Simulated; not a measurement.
# NaTi2: a trial structure relaxed

The task: take a trial cell of NaTi2 to zero force and stress.

Program: an electronic-structure code. Level of theory: DFT PBE, scalar-relativistic, plane waves, PAW. These are calculated values, not measurements.

**1. The starting structure**

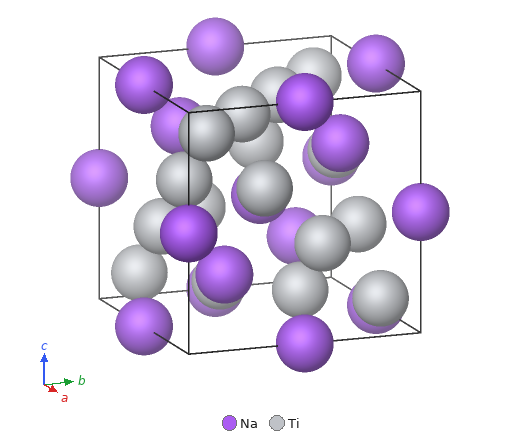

Start, viewed slightly off an axis; sodium purple, titanium light grey. The cell drawn here is the conventional one.

As a file:

```cif
data_structure
_symmetry_space_group_name_H-M 'Fd-3m:1'
_symmetry_Int_Tables_number 227
_cell_length_a 7.2867
_cell_length_b 7.2867
_cell_length_c 7.2867
_cell_angle_alpha 90.000
_cell_angle_beta 90.000
_cell_angle_gamma 90.000
_cell_volume 386.90
loop_
_atom_site_label
_atom_site_type_symbol
_atom_site_symmetry_multiplicity
_atom_site_Wyckoff_symbol
_atom_site_fract_x
_atom_site_fract_y
_atom_site_fract_z
_atom_site_occupancy
Na1 Na 8 a 0.50000 0.00000 0.50000 1
Ti1 Ti 16 d 0.12500 0.62500 0.12500 1
```

Recipe of the guess: species swapped into a database cell of TbRh2 (Fd-3m, No. 227), with Na on the Tb sites and Ti on the Rh sites. Lengths come from tabulated atomic sizes and are only a guess.

**2. Probe: one point on a coarse mesh**

Contents of input.yaml:

```yaml
crystal:
  lattice:
    - [0.0, 3.64335276, 3.64335276]
    - [3.64335276, 0.0, 3.64335276]
    - [3.64335276, 3.64335276, 0.0]
  atoms:
    - { symbol: Na, position: [0.5, 0.5, 0.5] }
    - { symbol: Na, position: [0.75, 0.75, 0.75] }
    - { symbol: Ti, position: [0.125, 0.125, 0.125] }
    - { symbol: Ti, position: [0.625, 0.125, 0.125] }
    - { symbol: Ti, position: [0.125, 0.125, 0.625] }
    - { symbol: Ti, position: [0.125, 0.625, 0.125] }
basis:
  ecutwfc: 420
kpoints:
  mp_grid: { grid: [4, 4, 4] }
hamiltonian:
  xc: pbe
scf:
  occupations: { method: gaussian, width: 0.1 }
  lower_state_search: "off"
output:
  forces: true
  stress: true
  eigenvalues: true
```

Command:

```bash
dft run input.yaml --threads 1 --pin off --max-ram 2048MiB --backend cpu --events-out ev --progress --plain --runs-dir out
```

Standard output, cut to the lines that bear on the results:

```text
Warning: RAYON_NUM_THREADS=1 ignored (pool sized by the plan → 1); use --threads N
[...]
Pseudopotentials: kind: paw
Pseudopotential: Na, paw, valence charge 9, recommended cutoff 420 eV (normal), Na.paw
Pseudopotential: Ti, paw, valence charge 12, recommended cutoff 420 eV (normal), Ti.paw
Functional definition: PBE
[...]
Crystal: 6 atoms, lattice volume = 96.724 Å³
Basis set: ecut = 420 eV, 1917 PW (Γ), exchange–correlation on 72×72×72 points (8 copies of the dense FFT grid, shifted against one another)
Bands: 40, of which v1, the nominal top of the filled ones, is band 33 counted from 1 (32 counted from 0)
Symmetry: 48 space group operations
Space group: Fd-3m (ITA 227), of the structure as read, at distance tolerance 4.6e-5 Å
[...]
SCF converged after 7 iterations
Free energy (F): -12964.903092 eV
[...]
E sigma→0 (E₀):  -12964.881439 eV
Entropy (-TS):   -0.043305 eV (-7.218 meV/atom)
Fermi energy:    11.537218 eV
[...]
--- Forces (eV/Å), atoms counted from 1 ---
  atom   1  Na     0.00000000    -0.00000000     0.00000000
  atom   2  Na     0.00000000    -0.00000000     0.00000000
  atom   3  Ti     0.00000000    -0.00000000     0.00000000
  atom   4  Ti     0.00000000    -0.00000000    -0.00000000
  atom   5  Ti     0.00000000    -0.00000000    -0.00000000
  atom   6  Ti     0.00000000    -0.00000000     0.00000000
[...]
--- Stress (GPa, compression-positive) ---
       23.397173      -0.000000       0.000000
       -0.000000      23.397173      -0.000000
        0.000000      -0.000000      23.397173
  P = ⅓ Tr σ = 23.3972 GPa (233.972 kbar)
--- Band table (eV; the first three rows and the last of 8) ---
[...]
```

Run time: 2.6 s. Hardware: 1 thread of Arm Neoverse V1, shared host; peak memory 0.34 GiB.

The probe gives pressure 23.4 GPa, largest force 0.00 eV/Å, gap on this mesh none (metal). A guess like this is first relaxed loosely on the coarse mesh.

**3. Coarse relaxation**

Changes to input.yaml since step 2:

```diff
@@ -25 +25,6 @@
   eigenvalues: true
+relax:
+  adjacent_minimum: "off"
+  f_tol: 0.04
+  max_steps: 70
+  cell: { stress_tol: 0.4 }
```

Command:

```bash
dft run input.yaml --threads 1 --pin off --max-ram 2048MiB --backend cpu --events-out ev --progress --plain --runs-dir out
```

Standard output:

```text
Warning: RAYON_NUM_THREADS=1 ignored (pool sized by the plan → 1); use --threads N
Engine: dft, aarch64-unknown-linux-gnu
[... 4 set-up lines as earlier in the session ...]
  parameter kappa = 0.804
  parameter beta = 0.06672455060314922
  exchange = pbe_x(kappa = kappa, mu = beta*pi^2/3)
  correlation = pbe_c(beta = beta)
Crystal: 6 atoms, lattice volume = 96.724 Å³
Basis set: ecut = 420 eV, 1917 PW (Γ), exchange–correlation on 72×72×72 points (8 copies of the dense FFT grid, shifted against one another)
Bands: 40, of which v1, the nominal top of the filled ones, is band 33 counted from 1 (32 counted from 0)
[... 2 set-up lines as earlier in the session ...]
k-points: 8 of 64
Non-local potential: Na, projectors of the file, l = 0: 3, l = 1: 2, l = 2: 1
Non-local potential: Ti, projectors of the file, l = 0: 3, l = 1: 2, l = 2: 3, l = 3: 1
PAW form: soft (Blöchl's): semilocal exchange-correlation on the pseudo side does not see the compensation charge
PAW one-centre angular grid: Na, 110 points (default); XC on 64 Gauss nodes
PAW one-centre angular grid: Ti, 590 points (default); XC on 64 Gauss nodes
Initial density: superposition of atomic densities (neutral atoms: chi_scale 0, normalization atom), corrected by the library's trained network
Initial wavefunctions: pseudopotential atomic-orbital guess
Functional: x = pbe(κ = 0.804, μ = 0.2195149727645171), c = pbe(β = 0.06672455060314922)
SCF iter   1: F=—  HF=-12964.907891 eV  |F-HF|=—  |Δ(HF+E_count)|=         —  Δρ=9.67e-3  dr2=5.05e-2  ethr=1.77e-3  ⟨swp⟩=5.9  Hψ=1227  notcnv=0
preconditioner: auto → Kerker (q_TF=auto, 2.560 Å⁻¹)  [metal: Δε(μ)=0.069 eV  Ē_g=2.415 eV  σ=0.100 eV  W_gap=0.35  n_scr=26 (ndim 8)  ℏωp=16.0 eV  f_vac=0.000  D(μ)=8.79/eV (n_scr^D=112)]
SCF iter   2: F=—  HF=-12964.904848 eV  |F-HF|=—  |Δ(HF+E_count)|=   3.04e-3  Δρ=5.43e-3  dr2=1.91e-2  ethr=7.65e-5  ⟨swp⟩=1.4  Hψ=388  notcnv=0
SCF iter   3: F=—  HF=-12964.903317 eV  |F-HF|=—  |Δ(HF+E_count)|=   1.53e-3  Δρ=7.06e-4  dr2=1.12e-3  ethr=2.90e-5  ⟨swp⟩=2.0  Hψ=352  notcnv=0  defer=2
SCF iter   4: F=—  HF=-12964.903128 eV  |F-HF|=—  |Δ(HF+E_count)|=   1.90e-4  Δρ=3.15e-4  dr2=9.55e-5  ethr=1.69e-6  ⟨swp⟩=2.0  Hψ=381  notcnv=0  defer=2
SCF iter   5: F=—  HF=-12964.903095 eV  |F-HF|=—  |Δ(HF+E_count)|=   3.31e-5  Δρ=8.76e-5  dr2=1.23e-5  ethr=1.45e-7  ⟨swp⟩=2.9  Hψ=582  notcnv=0  defer=2
SCF iter   6: F=—  HF=-12964.903092 eV  |F-HF|=—  |Δ(HF+E_count)|=   2.96e-6  Δρ=2.78e-5  dr2=7.71e-7  ethr=1.86e-8  ⟨swp⟩=2.0  Hψ=373  notcnv=0  defer=2
SCF iter   7: F=-12964.903092 eV  HF=-12964.903092 eV  |F-HF|=2.92e-9  |Δ(HF+E_count)|=   4.50e-8  Δρ=5.14e-6  dr2=1.79e-8  ethr=1.52e-10  ⟨swp⟩=10.1  Hψ=1223  notcnv=0
SCF 1 converged in 7 iterations: F = -12964.903092 eV  dr2 = 1.79e-8
relax step   1: F+E_penalty+E_count = -12964.90309174 eV  Δ(F+E_penalty+E_count) = +0.000e0 eV  max|allowed force component| = 1.927e-18 eV/Å  Δτ_max = 0.0000 Å  P = +23.397 GPa  Ω = 96.724 Å³  (7 SCF iters, dr2 threshold 1.00e-7 eV, accepted)
Crystal: 6 atoms, lattice volume = 111.571 Å³
Basis set: ecut = 420 eV, 2133 PW (Γ), exchange–correlation on 72×72×72 points (8 copies of the dense FFT grid, shifted against one another)
Initial density: handed on by an earlier stage of this run
Initial wavefunctions: those handed on with the density
iter 1 solved again at ethr=5.11e-4 eV; its pass at ethr=3.10e-3 eV (dr2=3.37e-1 eV) is discarded
SCF iter   1: F=—  HF=-12966.424455 eV  |F-HF|=—  |Δ(HF+E_count)|=         —  Δρ=1.04e-2  dr2=3.29e-1  ethr=5.11e-4  ⟨swp⟩=1.0  Hψ=1513  notcnv=0
preconditioner: auto → Kerker (q_TF=auto, 2.500 Å⁻¹)  [metal: Δε(μ)=0.016 eV  Ē_g=2.190 eV  σ=0.100 eV  W_gap=0.09  n_scr=26 (ndim 8)  ℏωp=14.9 eV  f_vac=0.000  D(μ)=10.21/eV (n_scr^D=136)]
SCF iter   2: F=—  HF=-12966.385144 eV  |F-HF|=—  |Δ(HF+E_count)|=   3.93e-2  Δρ=5.66e-3  dr2=1.30e-1  ethr=4.99e-4  ⟨swp⟩=2.0  Hψ=363  notcnv=0
SCF iter   3: F=—  HF=-12966.354670 eV  |F-HF|=—  |Δ(HF+E_count)|=   3.05e-2  Δρ=1.51e-3  dr2=7.12e-3  ethr=1.97e-4  ⟨swp⟩=2.0  Hψ=397  notcnv=0
SCF iter   4: F=—  HF=-12966.352546 eV  |F-HF|=—  |Δ(HF+E_count)|=   2.12e-3  Δρ=6.45e-4  dr2=6.05e-4  ethr=1.08e-5  ⟨swp⟩=2.0  Hψ=398  notcnv=0
SCF iter   5: F=—  HF=-12966.352359 eV  |F-HF|=—  |Δ(HF+E_count)|=   1.87e-4  Δρ=1.68e-4  dr2=3.59e-5  ethr=9.17e-7  ⟨swp⟩=2.4  Hψ=477  notcnv=0
SCF iter   6: F=—  HF=-12966.352331 eV  |F-HF|=—  |Δ(HF+E_count)|=   2.76e-5  Δρ=6.06e-5  dr2=2.27e-6  ethr=5.43e-8  ⟨swp⟩=2.0  Hψ=553  notcnv=0
SCF iter   7: F=-12966.352331 eV  HF=-12966.352331 eV  |F-HF|=1.89e-7  |Δ(HF+E_count)|=   4.59e-7  Δρ=1.48e-5  dr2=3.38e-7  ethr=9.09e-10  ⟨swp⟩=6.6  Hψ=1267  notcnv=0
SCF 2 converged in 7 iterations: F = -12966.352331 eV  dr2 = 3.38e-7
relax step   2: F+E_penalty+E_count = -12966.35233064 eV  Δ(F+E_penalty+E_count) = -1.449e0 eV  max|allowed force component| = 2.590e-18 eV/Å  Δτ_max = 0.0000 Å  P = +9.188 GPa  Ω = 111.571 Å³  energy of the carried Pulay correction = -1.727e-3 eV  (7 SCF iters, dr2 threshold 6.00e-7 eV, accepted)
Crystal: 6 atoms, lattice volume = 123.822 Å³
Basis set: ecut = 420 eV, 2421 PW (Γ), exchange–correlation on 72×72×72 points (8 copies of the dense FFT grid, shifted against one another)
iter 1 solved again at ethr=1.39e-4 eV; its pass at ethr=3.10e-3 eV (dr2=9.20e-2 eV) is discarded
SCF iter   1: F=—  HF=-12966.772566 eV  |F-HF|=—  |Δ(HF+E_count)|=         —  Δρ=5.10e-3  dr2=8.84e-2  ethr=1.39e-4  ⟨swp⟩=1.0  Hψ=1522  notcnv=0
preconditioner: auto → Kerker (q_TF=auto, 2.457 Å⁻¹)  [metal: Δε(μ)=0.037 eV  Ē_g=2.000 eV  σ=0.100 eV  W_gap=0.20  n_scr=26 (ndim 8)  ℏωp=14.2 eV  f_vac=0.000  D(μ)=12.18/eV (n_scr^D=168)]
SCF iter   2: F=—  HF=-12966.762644 eV  |F-HF|=—  |Δ(HF+E_count)|=   9.92e-3  Δρ=2.85e-3  dr2=3.42e-2  ethr=1.34e-4  ⟨swp⟩=1.0  Hψ=320  notcnv=0
SCF iter   3: F=—  HF=-12966.755440 eV  |F-HF|=—  |Δ(HF+E_count)|=   7.20e-3  Δρ=7.29e-4  dr2=2.05e-3  ethr=5.19e-5  ⟨swp⟩=2.0  Hψ=384  notcnv=0
SCF iter   4: F=—  HF=-12966.754815 eV  |F-HF|=—  |Δ(HF+E_count)|=   6.25e-4  Δρ=2.98e-4  dr2=1.84e-4  ethr=3.11e-6  ⟨swp⟩=2.0  Hψ=393  notcnv=0
SCF iter   5: F=—  HF=-12966.754720 eV  |F-HF|=—  |Δ(HF+E_count)|=   9.52e-5  Δρ=7.24e-5  dr2=5.74e-6  ethr=2.79e-7  ⟨swp⟩=2.6  Hψ=454  notcnv=0
SCF iter   6: F=-12966.754721 eV  HF=-12966.754721 eV  |F-HF|=1.58e-7  |Δ(HF+E_count)|=   1.02e-6  Δρ=1.71e-5  dr2=3.80e-7  ethr=9.09e-10  ⟨swp⟩=6.9  Hψ=1410  notcnv=0
SCF 3 converged in 6 iterations: F = -12966.754721 eV  dr2 = 3.80e-7
relax step   3: F+E_penalty+E_count = -12966.75472082 eV  Δ(F+E_penalty+E_count) = -4.024e-1 eV  max|allowed force component| = 7.469e-19 eV/Å  Δτ_max = 0.0000 Å  P = +1.826 GPa  Ω = 123.822 Å³  energy of the carried Pulay correction = -2.978e-3 eV  (6 SCF iters, dr2 threshold 6.00e-7 eV, accepted)
[... 12 lines left out ...]
relax step   4: F+E_penalty+E_count = -12966.77552238 eV  Δ(F+E_penalty+E_count) = -2.080e-2 eV  max|allowed force component| = 1.927e-18 eV/Å  Δτ_max = 0.0000 Å  P = +0.149 GPa  Ω = 127.287 Å³  energy of the carried Pulay correction = -3.307e-3 eV  (6 SCF iters, dr2 threshold 6.00e-7 eV, accepted)
[... 11 lines left out ...]
relax step   5: F+E_penalty+E_count = -12966.80979774 eV  Δ(F+E_penalty+E_count) = -3.428e-2 eV  max|allowed force component| = 1.566e-18 eV/Å  Δτ_max = 0.0000 Å  P = +0.831 GPa  Ω = 127.287 Å³  stress off target by 8.31e-1 GPa  SCF on the basis re-selected at this cell (its energy is not comparable with the rows above)  (6 SCF iters)
[... 13 lines left out ...]
relax step   6: F+E_penalty+E_count = -12966.81506557 eV  Δ(F+E_penalty+E_count) = -5.268e-3 eV  max|allowed force component| = 1.687e-18 eV/Å  Δτ_max = 0.0000 Å  P = +0.146 GPa  Ω = 129.063 Å³  energy of the carried Pulay correction = -1.059e-4 eV  (6 SCF iters, dr2 threshold 6.00e-7 eV, accepted)
iter 1 solved again at ethr=5.16e-7 eV; its pass at ethr=3.10e-3 eV (dr2=3.41e-4 eV) is discarded
SCF iter   1: F=—  HF=-12966.814953 eV  |F-HF|=—  |Δ(HF+E_count)|=         —  Δρ=1.50e-4  dr2=6.30e-7  ethr=5.16e-7  ⟨swp⟩=3.0  Hψ=2000  notcnv=0
preconditioner: auto → Kerker (q_TF=auto, 2.440 Å⁻¹)  [metal: Δε(μ)=0.042 eV  Ē_g=1.921 eV  σ=0.100 eV  W_gap=0.23  n_scr=26 (ndim 8)  ℏωp=13.9 eV  f_vac=0.000  D(μ)=14.11/eV (n_scr^D=180)]
SCF iter   2: F=—  HF=-12966.815103 eV  |F-HF|=—  |Δ(HF+E_count)|=   1.51e-4  Δρ=7.60e-5  dr2=1.61e-7  ethr=9.55e-10  ⟨swp⟩=2.4  Hψ=413  notcnv=0
iter 3 did not close the SCF: its close was put off for the readings that it lacked (scf_convergence_deferred on its scf_iter line)
SCF iter   3: F=-12966.815152 eV  HF=-12966.815152 eV  |F-HF|=2.62e-9  |Δ(HF+E_count)|=   4.84e-5  Δρ=9.84e-7  dr2=6.90e-10  ethr=2.44e-10  ⟨swp⟩=2.2  Hψ=417  notcnv=0
iter 4 did not close the SCF: its close was put off for the readings that it lacked (scf_convergence_deferred on its scf_iter line)
SCF iter   4: F=-12966.815152 eV  HF=-12966.815152 eV  |F-HF|=2.55e-11  |Δ(HF+E_count)|=   2.81e-9  Δρ=3.47e-7  dr2=1.80e-10  ethr=1.05e-12  ⟨swp⟩=2.1  Hψ=564  notcnv=0
iter 5 did not close the SCF: its close was put off for the readings that it lacked (scf_convergence_deferred on its scf_iter line)
SCF iter   5: F=-12966.815152 eV  HF=-12966.815152 eV  |F-HF|=9.09e-12  |Δ(HF+E_count)|=  5.46e-12  Δρ=1.18e-7  dr2=3.15e-11  ethr=1.00e-12  ⟨swp⟩=1.0  Hψ=320  notcnv=0
SCF iter   6: F=-12966.815152 eV  HF=-12966.815152 eV  |F-HF|=1.82e-12  |Δ(HF+E_count)|=  5.46e-12  Δρ=3.03e-8  dr2=7.01e-13  ethr=1.00e-12  ⟨swp⟩=4.2  Hψ=741  notcnv=0
SCF 7 converged in 6 iterations: F = -12966.815152 eV  dr2 = 7.01e-13
relax step   7: F+E_penalty+E_count = -12966.81515176 eV  Δ(F+E_penalty+E_count) = -8.619e-5 eV  max|allowed force component| = 1.349e-18 eV/Å  Δτ_max = 0.0000 Å  P = +0.141 GPa  Ω = 129.063 Å³  stress off target by 1.41e-1 GPa  SCF on the basis re-selected at this cell (its energy is not comparable with the rows above)  (6 SCF iters)
basis re-selected at this cell: Δ(F+E_penalty+E_count) = -8.619e-5 eV, ΔP = -0.005 GPa vs the last step (what re-selecting the basis moved, of the pressure what is left beyond the Pulay correction that the steps carried, after the strain that the cell walked since its last selection, with what the two solves' SCF thresholds leave and, on support functions, any second-order correction that the steps lacked; it is no measure of the basis error at this ecutwfc). This SCF's stress stands 1.41e-1 GPa from its target on what of the cell is left free (relax.cell.stress_tol is 4.00e-1 GPa) and its largest allowed force component is 1.35e-18 eV/Å (relax.f_tol is 4.00e-2 eV/Å): within both
SCF converged after 6 iterations
Free energy (F): -12966.815152 eV
Harris-Foulkes:  -12966.815152 eV  (|F-HF|=1.82e-12)
Internal energy: -12966.744596 eV  (E = F + TS)
E sigma→0 (E₀):  -12966.779874 eV
Entropy (-TS):   -0.070556 eV (-11.759 meV/atom)
Fermi energy:    8.030593 eV
--- Per-component energies (eV) ---
  E_band       = -1215.312780
  E_kinetic    = 1328.729312
  E_local      = -6601.584363  (includes V_loc(G=0)·N_el)
  E_nonlocal   = 270.812972
  E_hartree    = 2567.681960
  E_xc         = -463.167490
  E_vxc        = -581.675415  (∫ρ·V_xc dr)
  E_paw        = -4719.151968  (= ΣΔE_a)
  E_vpaw       = -766.959645  (= ΣTr[D̂ρ^β])
  E_aug_tail   = 0.000436  (compensation charges beyond the density's cutoff)
  E_ewald      = -5350.065454
  E_smearing   = -0.070556  (= −TS)
  E_closure    = 0.000000  (closes the sum)
  Σ components = -12966.815152   (vs F -12966.815152, Δ=0.00e0)
--- Forces (eV/Å), atoms counted from 1 ---
  atom   1  Na    -0.00000000    -0.00000000    -0.00000000
  atom   2  Na     0.00000000     0.00000000     0.00000000
  atom   3  Ti    -0.00000000     0.00000000     0.00000000
  atom   4  Ti    -0.00000000     0.00000000     0.00000000
  atom   5  Ti    -0.00000000     0.00000000     0.00000000
  atom   6  Ti    -0.00000000     0.00000000     0.00000000
  max |Σ_I F_I| component: 5.78e-19 eV/Å
--- Stress (GPa, compression-positive) ---
        0.141142      -0.000000      -0.000000
       -0.000000       0.141142      -0.000000
       -0.000000      -0.000000       0.141142
  P = ⅓ Tr σ = 0.1411 GPa (1.411 kbar)
--- Band table (eV; the first three rows and the last of 8) ---
  k-point 0: bands = ["-48.6870", "-48.5789", "-48.5789", "-48.5789", "-43.0707", "-43.0670", "-25.2413", "-25.0970", "-25.0970", "-25.0970", "-25.0417", "-25.0417", "-24.8031", "-24.8031", "-24.8031", "-24.5479", "-24.5479", "-24.5479", "-15.0188", "-15.0188", "-15.0188", "-14.9948", "-14.9948", "-14.9948", "3.0540", "5.8643", "6.7923", "6.7923", "6.7923", "7.2789", "7.2789", "7.2789", "7.8775", "7.8775", "9.8688", "9.8688", "9.8688", "9.8930", "10.2144", "10.2144"]
  k-point 1: bands = ["-48.6758", "-48.5904", "-48.5790", "-48.5790", "-43.0703", "-43.0674", "-25.1875", "-25.0772", "-25.0772", "-25.0689", "-25.0203", "-25.0203", "-24.8367", "-24.8367", "-24.8031", "-24.6357", "-24.5574", "-24.5574", "-15.0198", "-15.0198", "-15.0183", "-14.9959", "-14.9937", "-14.9937", "3.5295", "6.0384", "6.7427", "6.9616", "6.9680", "6.9680", "7.5424", "7.5424", "8.0017", "8.0017", "8.9086", "9.0039", "9.1053", "9.1053", "9.7911", "9.7911"]
  k-point 2: bands = ["-48.6601", "-48.6062", "-48.5790", "-48.5790", "-43.0698", "-43.0679", "-25.1533", "-25.0680", "-25.0680", "-24.9649", "-24.9483", "-24.9483", "-24.9108", "-24.9108", "-24.8030", "-24.7797", "-24.5660", "-24.5660", "-15.0207", "-15.0207", "-15.0187", "-14.9960", "-14.9927", "-14.9927", "4.4563", "5.3982", "6.6235", "7.1734", "7.1734", "7.2332", "8.0085", "8.0503", "8.0503", "8.1404", "8.1404", "8.4662", "8.7298", "8.7298", "8.9101", "8.9101"]
  k-point 7: bands = ["-48.6332", "-48.6332", "-48.5790", "-48.5790", "-43.0689", "-43.0689", "-25.0413", "-25.0413", "-25.0404", "-25.0404", "-24.9361", "-24.9361", "-24.9054", "-24.9054", "-24.8281", "-24.8281", "-24.5955", "-24.5955", "-15.0238", "-15.0238", "-15.0069", "-15.0069", "-14.9903", "-14.9903", "5.5764", "5.5764", "6.2860", "6.2860", "7.6759", "7.6759", "7.7066", "7.7066", "7.8650", "7.8650", "8.4201", "8.4201", "8.5685", "8.5685", "9.1854", "9.1854"]
--- Relaxed structure (5 steps of the walk, 5 accepted, 2 SCFs on fresh bases) ---
  F+E_penalty+E_count = -12966.81515176 eV   max|allowed force component| = 1.349e-18 eV/Å   (the final SCF, on the basis selected at the relaxed cell)
  cell:  # Å, volume = 129.0629 Å³
    - [-1.12177799911717e-33, 4.011040931681553, 4.011040931681553]
    - [4.011040931681553, -4.7769112808396096e-35, 4.011040931681553]
    - [4.011040931681553, 4.011040931681553, -7.3644048912944055e-34]
  atoms:
    - { symbol: Na, position: [0.5000000000000001, 0.5000000000000001, 0.5000000000000001] }
    - { symbol: Na, position: [0.7500000000000002, 0.7500000000000002, 0.7500000000000002] }
    - { symbol: Ti, position: [0.12500000000000003, 0.12500000000000003, 0.12500000000000003] }
    - { symbol: Ti, position: [0.625, 0.12500000000000006, 0.12500000000000006] }
    - { symbol: Ti, position: [0.12500000000000003, 0.12500000000000003, 0.6250000000000001] }
    - { symbol: Ti, position: [0.12500000000000006, 0.625, 0.12500000000000006] }
```

Run time: 21 s. Hardware: 1 thread of Arm Neoverse V1, shared host; peak memory 0.39 GiB.

Relaxation path:

| step | energy from step 1 (eV/cell) | largest force component (eV/Å) | pressure (GPa) | volume (Å³) |
| --- | --- | --- | --- | --- |
| 1 | 0.0000 | 0.0000 | 23.40 | 96.72 |
| 2 | -1.4492 | 0.0000 | 9.19 | 111.57 |
| 3 | -1.8516 | 0.0000 | 1.83 | 123.82 |
| 4 | -1.8724 | 0.0000 | 0.15 | 127.29 |
| 5 | -1.9067 | 0.0000 | 0.83 | 127.29 |
| 6 | -1.9120 | 0.0000 | 0.15 | 129.06 |
| 7 | -1.9121 | 0.0000 | 0.14 | 129.06 |

Step 1 is the start. Steps 5, 7 each repeat the geometry before them on a plane-wave basis chosen anew, so the energy can jump there without any move.

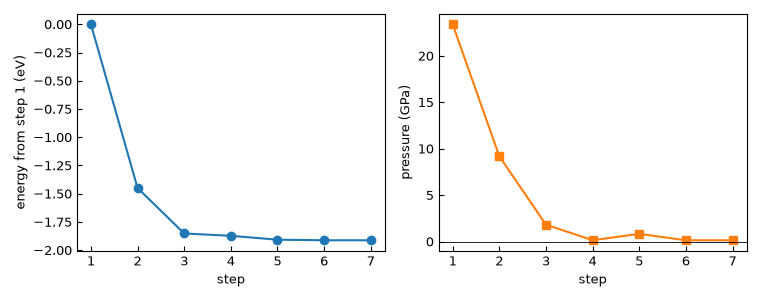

Energy and pressure along the relaxation.

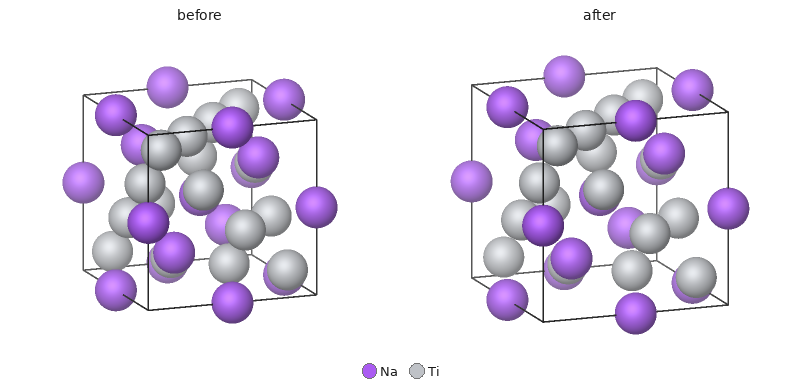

The structure before (left) and after (right) the relaxation, drawn at the same scale.

Lengths and angles in the start's conventional setting:

|  | before | after | change |
| --- | --- | --- | --- |
| a (Å) | 7.287 | 8.022 | +10.1 % |
| b (Å) | 7.287 | 8.022 | +10.1 % |
| c (Å) | 7.287 | 8.022 | +10.1 % |
| volume (Å³/atom) | 16.12 | 21.51 | +33.4 % |
| shortest distance (Å) | 2.576 | 2.836 | +10.1 % |
| space group (0.01 Å) | Fd-3m | Fd-3m | same |

The run keeps the 48 symmetry operations of the start, so it could not have lowered the symmetry.

(Continued in part 2 of 3.)
